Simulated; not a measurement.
# NaB3: one candidate structure, part 3 of 4

Where does NaB3 go from the start given, Ni3Sb type (Pmmn, No. 59)?

DFT PBE, scalar-relativistic, plane waves, PAW.

## (5) Full relaxation

The input, input.yaml:

```yaml
crystal:
  lattice:
    - [2.9673933556, 0.0, 0.0]
    - [0.0, 4.888079043, 0.0]
    - [0.0, 0.0, 5.8358224075]
  atoms:
    - { symbol: Na, position: [0.0, 0.0, 0.5915855928] }
    - { symbol: Na, position: [0.5, 0.5, 0.4084144072] }
    - { symbol: B, position: [0.0, 0.1648963556, 0.1056819901] }
    - { symbol: B, position: [0.0, 0.8351036444, 0.1056819901] }
    - { symbol: B, position: [0.5, 0.6648963556, 0.8943180099] }
    - { symbol: B, position: [0.5, 0.3351036444, 0.8943180099] }
    - { symbol: B, position: [0.5, 0.0, 0.9660637066] }
    - { symbol: B, position: [0.0, 0.5, 0.0339362934] }
basis:
  ecutwfc: 420
kpoints:
  mp_grid: { grid: [12, 8, 6] }
hamiltonian:
  xc: pbe
scf:
  occupations: { method: gaussian, width: 0.1 }
output:
  forces: true
  stress: true
  eigenvalues: true
relax:
  adjacent_minimum: "off"
  f_tol: 0.01
  max_steps: 80
  cell: { stress_tol: 0.05 }
```

Launch:

```sh
$ dft run input.yaml --threads 1 --pin off --max-ram 2560MiB --backend cpu --events-out ev --progress --plain --runs-dir out
```

What it wrote:

```text
Warning: RAYON_NUM_THREADS=1 ignored (pool sized by the plan → 1); use --threads N
Engine: dft, x86_64-unknown-linux-gnu
Pseudopotentials: kind: paw
Pseudopotential: Na, paw, valence charge 9, recommended cutoff 420 eV (normal), Na.paw
Pseudopotential: B, paw, valence charge 3, recommended cutoff 420 eV (normal), B.paw
Functional definition: PBE
  parameter kappa = 0.804
  parameter beta = 0.06672455060314922
  exchange = pbe_x(kappa = kappa, mu = beta*pi^2/3)
  correlation = pbe_c(beta = beta)
Crystal: 8 atoms, lattice volume = 84.648 Å³
Basis set: ecut = 420 eV, 1635 PW (Γ), exchange–correlation on 40×72×80 points (8 copies of the dense FFT grid, shifted against one another)
Bands: 26, of which v1, the nominal top of the filled ones, is band 18 counted from 1 (17 counted from 0)
Symmetry: 8 space group operations
Space group: Pmmn (ITA 59), of the structure as read, at distance tolerance 4.4e-5 Å
k-points: 140 of 576
Non-local potential: Na, projectors of the file, l = 0: 3, l = 1: 2, l = 2: 1
Non-local potential: B, projectors of the file, l = 0: 2, l = 1: 2, l = 2: 1
PAW form: soft (Blöchl's): semilocal exchange-correlation on the pseudo side does not see the compensation charge
PAW one-centre angular grid: Na, 110 points (default); XC on 64 Gauss nodes
PAW one-centre angular grid: B, 110 points (default); XC on 64 Gauss nodes
Initial density: superposition of atomic densities (neutral atoms: chi_scale 0, normalization atom), corrected by the library's trained network
Initial wavefunctions: pseudopotential atomic-orbital guess
Functional: x = pbe(κ = 0.804, μ = 0.2195149727645171), c = pbe(β = 0.06672455060314922)
SCF iter   1: F=—  HF=-3906.326267 eV  |F-HF|=—  |Δ(HF+E_count)|=         —  Δρ=9.42e-3  dr2=1.78e-1  ethr=1.77e-3  ⟨swp⟩=5.9  Hψ=17129  notcnv=0  defer=13
preconditioner: auto → Kerker (q_TF=auto, 2.366 Å⁻¹)  [metal: Δε(μ)=0.010 eV  Ē_g=10.578 eV  σ=0.100 eV  W_gap=0.06  n_scr=12 (ndim 8)  ℏωp=18.0 eV  f_vac=0.000  D(μ)=1.12/eV (n_scr^D=4)]
SCF iter   2: F=—  HF=-3906.296850 eV  |F-HF|=—  |Δ(HF+E_count)|=   2.94e-2  Δρ=5.79e-3  dr2=7.84e-2  ethr=4.95e-4  ⟨swp⟩=1.0  Hψ=4760  notcnv=0  defer=26
SCF iter   3: F=—  HF=-3906.274117 eV  |F-HF|=—  |Δ(HF+E_count)|=   2.27e-2  Δρ=9.21e-4  dr2=1.63e-3  ethr=2.18e-4  ⟨swp⟩=2.0  Hψ=5069  notcnv=0  defer=26
SCF iter   4: F=—  HF=-3906.273700 eV  |F-HF|=—  |Δ(HF+E_count)|=   4.16e-4  Δρ=4.37e-4  dr2=2.49e-4  ethr=4.53e-6  ⟨swp⟩=2.3  Hψ=5660  notcnv=0  defer=29
SCF iter   5: F=—  HF=-3906.273619 eV  |F-HF|=—  |Δ(HF+E_count)|=   8.12e-5  Δρ=1.05e-4  dr2=1.43e-5  ethr=6.93e-7  ⟨swp⟩=2.9  Hψ=5806  notcnv=0  defer=29
SCF iter   6: F=—  HF=-3906.273590 eV  |F-HF|=—  |Δ(HF+E_count)|=   2.92e-5  Δρ=3.18e-5  dr2=1.25e-6  ethr=3.98e-8  ⟨swp⟩=2.9  Hψ=5320  notcnv=0  defer=233
SCF iter   7: F=-3906.273590 eV  HF=-3906.273590 eV  |F-HF|=3.57e-8  |Δ(HF+E_count)|=   2.34e-7  Δρ=7.68e-6  dr2=5.81e-8  ethr=2.78e-10  ⟨swp⟩=8.3  Hψ=19475  notcnv=0
SCF 1 converged in 7 iterations: F = -3906.273590 eV  dr2 = 5.81e-8
relax step   1: F+E_penalty+E_count = -3906.27359003 eV  Δ(F+E_penalty+E_count) = +0.000e0 eV  max|allowed force component| = 1.438e-1 eV/Å  Δτ_max = 0.0000 Å  P = -0.051 GPa  Ω = 84.648 Å³  (7 SCF iters, dr2 threshold 1.00e-7 eV, accepted)
Crystal: 8 atoms, lattice volume = 83.912 Å³
Basis set: ecut = 420 eV, 1639 PW (Γ), exchange–correlation on 40×72×80 points (8 copies of the dense FFT grid, shifted against one another)
Initial density: handed on by an earlier stage of this run
Initial wavefunctions: those handed on with the density
iter 1 solved again at ethr=2.79e-6 eV; its pass at ethr=3.10e-3 eV (dr2=1.00e-3 eV) is discarded
SCF iter   1: F=—  HF=-3906.282464 eV  |F-HF|=—  |Δ(HF+E_count)|=         —  Δρ=1.24e-3  dr2=1.00e-3  ethr=2.79e-6  ⟨swp⟩=2.2  Hψ=19712  notcnv=0
preconditioner: auto → Kerker (q_TF=auto, 2.369 Å⁻¹)  [metal: Δε(μ)=0.038 eV  Ē_g=10.730 eV  σ=0.100 eV  W_gap=0.21  n_scr=12 (ndim 8)  ℏωp=18.1 eV  f_vac=0.000  D(μ)=1.13/eV (n_scr^D=4)]
SCF iter   2: F=—  HF=-3906.282434 eV  |F-HF|=—  |Δ(HF+E_count)|=   2.99e-5  Δρ=7.46e-4  dr2=4.64e-4  ethr=2.79e-6  ⟨swp⟩=1.0  Hψ=3640  notcnv=0
SCF iter   3: F=—  HF=-3906.282393 eV  |F-HF|=—  |Δ(HF+E_count)|=   4.09e-5  Δρ=1.27e-4  dr2=4.73e-5  ethr=1.29e-6  ⟨swp⟩=1.5  Hψ=3726  notcnv=0
SCF iter   4: F=—  HF=-3906.282389 eV  |F-HF|=—  |Δ(HF+E_count)|=   4.07e-6  Δρ=5.12e-5  dr2=5.77e-6  ethr=1.31e-7  ⟨swp⟩=2.0  Hψ=4003  notcnv=0
SCF iter   5: F=-3906.282388 eV  HF=-3906.282388 eV  |F-HF|=6.74e-8  |Δ(HF+E_count)|=   9.94e-7  Δρ=1.23e-5  dr2=2.29e-7  ethr=2.22e-9  ⟨swp⟩=4.2  Hψ=16699  notcnv=0
SCF 2 converged in 5 iterations: F = -3906.282388 eV  dr2 = 2.29e-7
relax step   2: F+E_penalty+E_count = -3906.28238800 eV  Δ(F+E_penalty+E_count) = -8.798e-3 eV  max|allowed force component| = 9.589e-2 eV/Å  Δτ_max = 0.0078 Å  P = -0.079 GPa  Ω = 83.912 Å³  energy of the carried Pulay correction = +8.228e-4 eV  (5 SCF iters, dr2 threshold 8.00e-7 eV, accepted)
Crystal: 8 atoms, lattice volume = 83.537 Å³
Basis set: ecut = 420 eV, 1643 PW (Γ), exchange–correlation on 40×72×80 points (8 copies of the dense FFT grid, shifted against one another)
iter 1 solved again at ethr=1.93e-6 eV; its pass at ethr=3.10e-3 eV (dr2=6.94e-4 eV) is discarded
SCF iter   1: F=—  HF=-3906.285470 eV  |F-HF|=—  |Δ(HF+E_count)|=         —  Δρ=1.15e-3  dr2=7.97e-4  ethr=1.93e-6  ⟨swp⟩=2.5  Hψ=19255  notcnv=0
preconditioner: auto → Kerker (q_TF=auto, 2.371 Å⁻¹)  [metal: Δε(μ)=0.019 eV  Ē_g=10.741 eV  σ=0.100 eV  W_gap=0.11  n_scr=12 (ndim 8)  ℏωp=18.2 eV  f_vac=0.000  D(μ)=1.19/eV (n_scr^D=4)]
SCF iter   2: F=—  HF=-3906.285292 eV  |F-HF|=—  |Δ(HF+E_count)|=   1.78e-4  Δρ=6.21e-4  dr2=2.36e-4  ethr=1.93e-6  ⟨swp⟩=1.3  Hψ=3957  notcnv=0
SCF iter   3: F=—  HF=-3906.285222 eV  |F-HF|=—  |Δ(HF+E_count)|=   7.01e-5  Δρ=7.61e-5  dr2=7.26e-6  ethr=6.55e-7  ⟨swp⟩=2.5  Hψ=4957  notcnv=0
SCF iter   4: F=—  HF=-3906.285220 eV  |F-HF|=—  |Δ(HF+E_count)|=   1.27e-6  Δρ=2.48e-5  dr2=1.04e-6  ethr=2.22e-9  ⟨swp⟩=6.5  Hψ=16381  notcnv=0
SCF iter   5: F=-3906.285220 eV  HF=-3906.285220 eV  |F-HF|=2.38e-8  |Δ(HF+E_count)|=   7.53e-8  Δρ=5.63e-6  dr2=5.12e-8  ethr=2.22e-9  ⟨swp⟩=4.9  Hψ=12588  notcnv=0
SCF 3 converged in 5 iterations: F = -3906.285220 eV  dr2 = 5.12e-8
relax step   3: F+E_penalty+E_count = -3906.28522015 eV  Δ(F+E_penalty+E_count) = -2.832e-3 eV  max|allowed force component| = 3.607e-2 eV/Å  Δτ_max = 0.0096 Å  P = -0.102 GPa  Ω = 83.537 Å³  energy of the carried Pulay correction = +1.245e-3 eV  (5 SCF iters, dr2 threshold 8.00e-7 eV, accepted)
[... 9 lines left out ...]
relax step   4: F+E_penalty+E_count = -3906.28545916 eV  Δ(F+E_penalty+E_count) = -2.390e-4 eV  max|allowed force component| = 1.614e-2 eV/Å  Δτ_max = 0.0024 Å  P = -0.021 GPa  Ω = 83.601 Å³  energy of the carried Pulay correction = +1.173e-3 eV  (5 SCF iters, dr2 threshold 3.30e-7 eV, accepted)
[... 9 lines left out ...]
relax step   5: F+E_penalty+E_count = -3906.28549530 eV  Δ(F+E_penalty+E_count) = -3.614e-5 eV  max|allowed force component| = 7.818e-3 eV/Å  Δτ_max = 0.0014 Å  P = -0.004 GPa  Ω = 83.617 Å³  energy of the carried Pulay correction = +1.156e-3 eV  (5 SCF iters, dr2 threshold 1.63e-8 eV, accepted)
[... 9 lines left out ...]
relax step   6: F+E_penalty+E_count = -3906.28459311 eV  Δ(F+E_penalty+E_count) = +9.022e-4 eV  max|allowed force component| = 8.090e-3 eV/Å  Δτ_max = 0.0000 Å  P = -0.016 GPa  Ω = 83.617 Å³  stress off target by 6.36e-2 GPa  SCF on the basis re-selected at this cell (its energy is not comparable with the rows above)  (5 SCF iters)
[... 10 lines left out ...]
relax step   7: F+E_penalty+E_count = -3906.28459962 eV  Δ(F+E_penalty+E_count) = -6.516e-6 eV  max|allowed force component| = 3.336e-3 eV/Å  Δτ_max = 0.0027 Å  P = -0.053 GPa  Ω = 83.626 Å³  energy of the carried Pulay correction = -1.746e-5 eV  (5 SCF iters, dr2 threshold 1.01e-8 eV, accepted)
[... 8 lines left out ...]
relax step   8: F+E_penalty+E_count = -3906.28470267 eV  Δ(F+E_penalty+E_count) = -1.030e-4 eV  max|allowed force component| = 1.118e-3 eV/Å  Δτ_max = 0.0006 Å  P = +0.022 GPa  Ω = 83.545 Å³  energy of the carried Pulay correction = +7.189e-5 eV  (4 SCF iters, dr2 threshold 1.66e-8 eV, accepted)
iter 1 solved again at ethr=4.22e-8 eV; its pass at ethr=3.10e-3 eV (dr2=1.52e-5 eV) is discarded
SCF iter   1: F=—  HF=-3906.284650 eV  |F-HF|=—  |Δ(HF+E_count)|=         —  Δρ=4.09e-6  dr2=1.45e-8  ethr=4.22e-8  ⟨swp⟩=3.5  Hψ=27396  notcnv=0
preconditioner: auto → Kerker (q_TF=auto, 2.371 Å⁻¹)  [metal: Δε(μ)=0.011 eV  Ē_g=10.757 eV  σ=0.100 eV  W_gap=0.06  n_scr=12 (ndim 8)  ℏωp=18.2 eV  f_vac=0.000  D(μ)=1.25/eV (n_scr^D=4)]
SCF iter   2: F=—  HF=-3906.284638 eV  |F-HF|=—  |Δ(HF+E_count)|=   1.16e-5  Δρ=2.63e-6  dr2=7.97e-9  ethr=4.02e-11  ⟨swp⟩=2.8  Hψ=6489  notcnv=0
SCF iter   3: F=—  HF=-3906.284638 eV  |F-HF|=—  |Δ(HF+E_count)|=   2.93e-9  Δρ=9.74e-7  dr2=1.78e-9  ethr=2.21e-11  ⟨swp⟩=2.0  Hψ=5413  notcnv=0
SCF iter   4: F=—  HF=-3906.284638 eV  |F-HF|=—  |Δ(HF+E_count)|=  1.88e-10  Δρ=4.34e-7  dr2=3.15e-10  ethr=4.93e-12  ⟨swp⟩=2.1  Hψ=4175  notcnv=0
SCF iter   5: F=-3906.284638 eV  HF=-3906.284638 eV  |F-HF|=1.19e-10  |Δ(HF+E_count)|=  6.09e-11  Δρ=3.23e-7  dr2=2.96e-11  ethr=1.00e-12  ⟨swp⟩=3.9  Hψ=15835  notcnv=0
SCF 9 converged in 5 iterations: F = -3906.284638 eV  dr2 = 2.96e-11
relax step   9: F+E_penalty+E_count = -3906.28463845 eV  Δ(F+E_penalty+E_count) = +6.422e-5 eV  max|allowed force component| = 1.134e-3 eV/Å  Δτ_max = 0.0000 Å  P = +0.022 GPa  Ω = 83.545 Å³  stress off target by 3.66e-2 GPa  SCF on the basis re-selected at this cell (its energy is not comparable with the rows above)  (5 SCF iters)
basis re-selected at this cell: Δ(F+E_penalty+E_count) = +6.422e-5 eV, ΔP = -0.000 GPa vs the last step (what re-selecting the basis moved, of the pressure what is left beyond the Pulay correction that the steps carried, after the strain that the cell walked since its last selection, with what the two solves' SCF thresholds leave and, on support functions, any second-order correction that the steps lacked; it is no measure of the basis error at this ecutwfc). This SCF's stress stands 3.66e-2 GPa from its target on what of the cell is left free (relax.cell.stress_tol is 5.00e-2 GPa) and its largest allowed force component is 1.13e-3 eV/Å (relax.f_tol is 1.00e-2 eV/Å): within both
SCF converged after 5 iterations
Free energy (F): -3906.284638 eV
Harris-Foulkes:  -3906.284638 eV  (|F-HF|=1.19e-10)
Internal energy: -3906.278404 eV  (E = F + TS)
E sigma→0 (E₀):  -3906.281521 eV
Entropy (-TS):   -0.006235 eV (-0.779 meV/atom)
Fermi energy:    8.164717 eV
--- Per-component energies (eV) ---
  E_band       = -363.828995
  E_kinetic    = 535.820593
  E_local      = -2645.094860  (includes V_loc(G=0)·N_el)
  E_nonlocal   = 298.710961
  E_hartree    = 935.640441
  E_xc         = -271.158982
  E_vxc        = -329.606366  (∫ρ·V_xc dr)
  E_paw        = -997.531484  (= ΣΔE_a)
  E_vpaw       = -94.940007  (= ΣTr[D̂ρ^β])
  E_aug_tail   = -0.000101  (compensation charges beyond the density's cutoff)
  E_ewald      = -1762.664972
  E_smearing   = -0.006235  (= −TS)
  E_closure    = -0.000000  (closes the sum)
  Σ components = -3906.284638   (vs F -3906.284638, Δ=0.00e0)
--- Forces (eV/Å), atoms counted from 1 ---
  atom   1  Na    -0.00000000     0.00000000     0.00008512
  atom   2  Na     0.00000000    -0.00000000    -0.00008512
  atom   3  B      0.00000000    -0.00027234     0.00113352
  atom   4  B     -0.00000000     0.00027234     0.00113352
  atom   5  B      0.00000000    -0.00027234    -0.00113352
  atom   6  B     -0.00000000     0.00027234    -0.00113352
  atom   7  B     -0.00000000     0.00000000    -0.00048020
  atom   8  B      0.00000000    -0.00000000     0.00048020
  max |Σ_I F_I| component: 0.00e0 eV/Å
--- Stress (GPa, compression-positive) ---
        0.011643      -0.000000      -0.000000
       -0.000000       0.036559       0.000000
       -0.000000       0.000000       0.017198
  P = ⅓ Tr σ = 0.0218 GPa (0.218 kbar)
--- Band table (eV; the first three rows and the last of 140) ---
  k-point 0: bands = ["-45.1600", "-45.1402", "-17.1958", "-17.0449", "-17.0429", "-17.0411", "-17.0263", "-17.0044", "-7.7083", "-3.4922", "-3.2137", "0.1070", "2.6382", "2.7640", "3.8345", "4.8175", "7.4815", "8.7418", "9.0176", "9.3866", "9.4615", "10.7991", "10.9713", "11.3398", "14.0998", "14.5430"]
  k-point 1: bands = ["-45.1600", "-45.1402", "-17.1958", "-17.0449", "-17.0438", "-17.0406", "-17.0264", "-17.0044", "-7.6988", "-3.4887", "-3.2131", "-0.0329", "2.6351", "2.7637", "4.1710", "4.7670", "7.4804", "8.6645", "9.3106", "9.3411", "9.3889", "10.3784", "10.8231", "11.5361", "14.0866", "14.7046"]
  k-point 2: bands = ["-45.1600", "-45.1402", "-17.1956", "-17.0452", "-17.0449", "-17.0402", "-17.0265", "-17.0044", "-7.6796", "-3.4819", "-3.2119", "-0.2711", "2.6017", "2.7632", "4.6727", "4.9885", "7.4782", "8.5482", "8.6144", "9.3933", "9.8524", "10.0309", "10.7039", "11.9251", "14.0608", "14.5231"]
  k-point 139: bands = ["-45.1367", "-45.1367", "-17.2254", "-17.2254", "-17.0623", "-17.0623", "-17.0169", "-17.0169", "-3.5649", "-3.5649", "-3.0792", "-3.0792", "2.1622", "2.1622", "3.7567", "3.7567", "4.6365", "4.6365", "10.9843", "10.9843", "11.9618", "11.9618", "12.5972", "12.5972", "12.7291", "12.7291"]
--- Relaxed structure (7 steps of the walk, 7 accepted, 2 SCFs on fresh bases) ---
  F+E_penalty+E_count = -3906.28463845 eV   max|allowed force component| = 1.134e-3 eV/Å   (the final SCF, on the basis selected at the relaxed cell)
  cell:  # Å, volume = 83.5453 Å³
    - [2.9633157717576766, 0.0, 0.0]
    - [0.0, 4.9086175454228735, 0.0]
    - [0.0, 0.0, 5.743606159170279]
  atoms:
    - { symbol: Na, position: [1.0141107623719772e-36, 4.5054215438986734e-21, 0.588052357897162] }
    - { symbol: Na, position: [0.49999999999999994, 0.5, 0.41194764210283796] }
    - { symbol: B, position: [1.0141107623719772e-36, 0.1656475998372439, 0.10523145350821916] }
    - { symbol: B, position: [5.070553811859886e-36, 0.834352400162756, 0.10523145350821916] }
    - { symbol: B, position: [0.49999999999999994, 0.665647599837244, 0.8947685464917806] }
    - { symbol: B, position: [0.49999999999999994, 0.33435240016275614, 0.8947685464917806] }
    - { symbol: B, position: [0.49999999999999994, 4.5054215438986734e-21, 0.9669602894154505] }
    - { symbol: B, position: [5.070553811859886e-36, 0.5, 0.03303971058454936] }
```

Run time: 4.4 min. Hardware: 1 thread of Intel Xeon Platinum 8259CL at 2.50GHz (Skylake/Cascade Lake), shared host; peak memory 0.57 GiB.

Step by step:

| step | E - E(step 1) (eV/cell) | largest force component (eV/Å) | pressure (GPa) | volume (Å³) |
| --- | --- | --- | --- | --- |
| 1 | 0.0000 | 0.1438 | -0.05 | 84.65 |
| 2 | -0.0088 | 0.0959 | -0.08 | 83.91 |
| 3 | -0.0116 | 0.0361 | -0.10 | 83.54 |
| 4 | -0.0119 | 0.0161 | -0.02 | 83.60 |
| 5 | -0.0119 | 0.0078 | 0.00 | 83.62 |
| 6 | -0.0110 | 0.0081 | -0.02 | 83.62 |
| 7 | -0.0110 | 0.0033 | -0.05 | 83.63 |
| 8 | -0.0111 | 0.0011 | 0.02 | 83.55 |
| 9 | -0.0110 | 0.0011 | 0.02 | 83.55 |

Step 1 is the start. Steps 6, 9 each repeat the geometry before them on a plane-wave basis chosen anew, so the energy can jump there without any move.

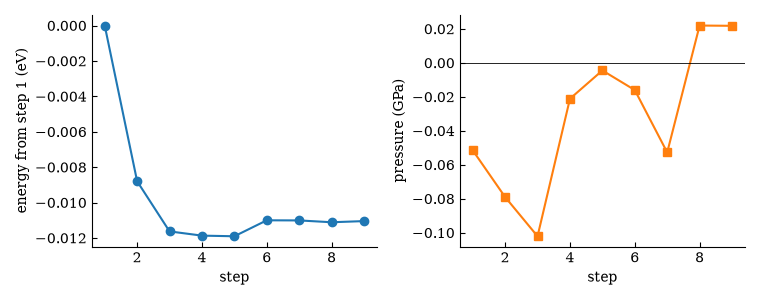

Energy and pressure along the relaxation.

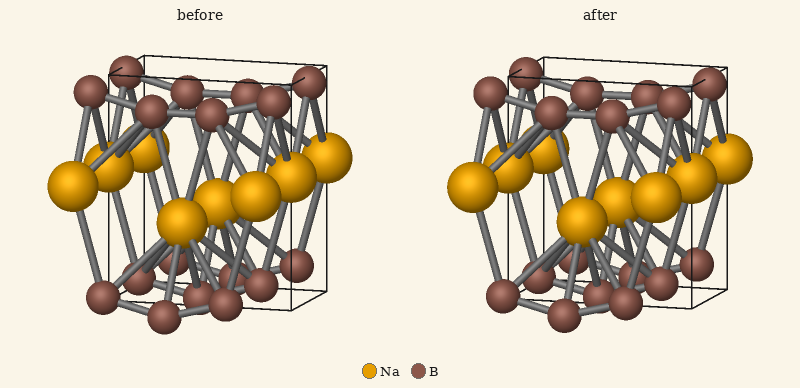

The structure before (left) and after (right) the relaxation, drawn at the same scale.

|  | before | after | change |
| --- | --- | --- | --- |
| a (Å) | 2.967 | 2.963 | -0.1 % |
| b (Å) | 4.888 | 4.909 | +0.4 % |
| c (Å) | 5.836 | 5.744 | -1.6 % |
| volume (Å³/atom) | 10.58 | 10.44 | -1.3 % |
| shortest distance (Å) | 1.612 | 1.626 | +0.9 % |
| space group (0.01 Å) | Pmmn | Pmmn | same |

The run keeps the 8 symmetry operations of the start, so it could not have lowered the symmetry.

## (6) Variant: accuracy medium, ecutwfc left out

The input, input.yaml:

```yaml
crystal:
  lattice:
    - [2.9633157718, 0.0, 0.0]
    - [0.0, 4.9086175454, 0.0]
    - [0.0, 0.0, 5.7436061592]
  atoms:
    - { symbol: Na, position: [0.0, 0.0, 0.5880523579] }
    - { symbol: Na, position: [0.5, 0.5, 0.4119476421] }
    - { symbol: B, position: [0.0, 0.1656475998, 0.1052314535] }
    - { symbol: B, position: [0.0, 0.8343524002, 0.1052314535] }
    - { symbol: B, position: [0.5, 0.6656475998, 0.8947685465] }
    - { symbol: B, position: [0.5, 0.3343524002, 0.8947685465] }
    - { symbol: B, position: [0.5, 0.0, 0.9669602894] }
    - { symbol: B, position: [0.0, 0.5, 0.0330397106] }
kpoints:
  mp_grid: { grid: [12, 8, 6] }
hamiltonian:
  xc: pbe
scf:
  occupations: { method: gaussian, width: 0.1 }
output:
  forces: true
  eigenvalues: true
  stress: true
accuracy: medium
```

Launch:

```sh
$ dft run input.yaml --threads 1 --pin off --max-ram 2560MiB --backend cpu --events-out ev --progress --plain --runs-dir out
```

What it wrote, shortened:

```text
Warning: RAYON_NUM_THREADS=1 ignored (pool sized by the plan → 1); use --threads N
[...]
Pseudopotentials: kind: paw
Pseudopotential: Na, paw, valence charge 9, recommended cutoff 420 eV (normal), Na.paw
Pseudopotential: B, paw, valence charge 3, recommended cutoff 420 eV (normal), B.paw
Functional definition: PBE
[...]
Crystal: 8 atoms, lattice volume = 83.545 Å³
[...]
  atom   5  B     -0.00000000    -0.00034515    -0.00115313
  atom   6  B     -0.00000000     0.00034515    -0.00115313
  atom   7  B     -0.00000000     0.00000000    -0.00046351
  atom   8  B      0.00000000     0.00000000     0.00046351
[...]
--- Stress (GPa, compression-positive) ---
        0.011815      -0.000000      -0.000000
       -0.000000       0.036733       0.000000
       -0.000000       0.000000       0.017503
  P = ⅓ Tr σ = 0.0220 GPa (0.220 kbar)
--- Band table (eV; the first three rows and the last of 140) ---
[... band rows left out ...]
[...]
```

Run time: 29 s. Hardware: 1 thread of Intel Xeon Platinum 8259CL at 2.50GHz (Skylake/Cascade Lake), shared host; peak memory 0.53 GiB.

| run | ending | energy change | pressure (GPa) | gap (eV) | force (eV/Å) | cycles | time |
| --- | --- | --- | --- | --- | --- | --- | --- |
| step 5 | converged | 0 | 0.0 | 0.00 | 0.00 | - | 4.4 min |
| variant | converged | 0.0 meV/atom | 0.0 | 0.00 | 0.00 | 7 | 29 s |

The changed input (accuracy level) leaves the energy the same to the digits printed.

(Continued in part 4 of 4.)
